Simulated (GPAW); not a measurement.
# Where the electrons go in GeI₂

GeI₂ in the trigonal space group P3̄m1, with a = 4.288 Å and c = 7.807 Å. Plotted is the PBE density from GPAW (a 450 eV cutoff and 5 × 5 × 3 k-points) minus the superposed densities of free spherical atoms, in a plane that holds the shortest I–Ge distance. The geometry is the one relaxed with PBE. Red marks more electrons than in the free atoms, blue fewer; grey discs hide the 0.65 Å about each nucleus in or near the plane.

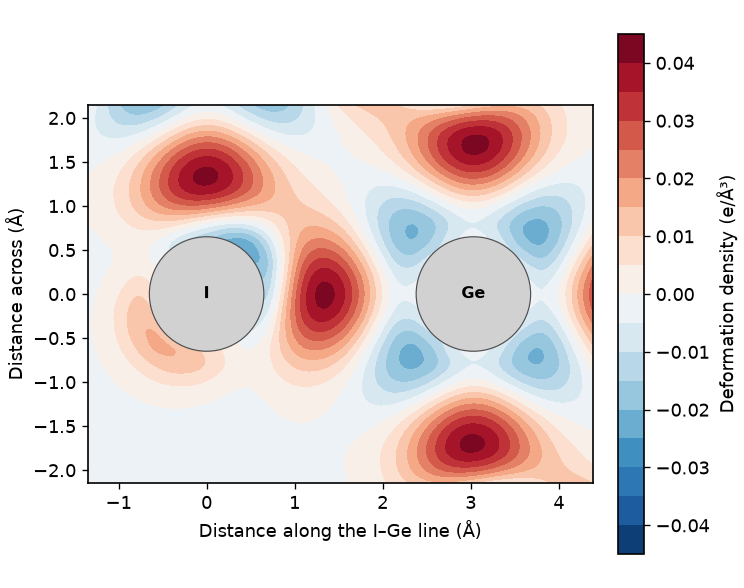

I and Ge are 3.03 Å apart, and the deformation density between them is highest about halfway, at 0.044 e/Å³. Summed over the region nearest to each atom, the charges are I −0.09 e and Ge +0.18 e (positive: electrons lost). In the whole cell, more than half an ångström from the nuclei, the deformation density runs from −0.037 to 0.045 e/Å³. The run says nothing on whether this crystal structure is the stable one.

Values given without a source come from calculations.

Measured cost: 18 s on 1 thread of Intel Xeon at 2.80GHz (Skylake/Cascade Lake), shared host (GPAW, SCF and density, PBE, GeI2, 3 atoms, k-mesh 5×5×3, cutoff 450 eV).
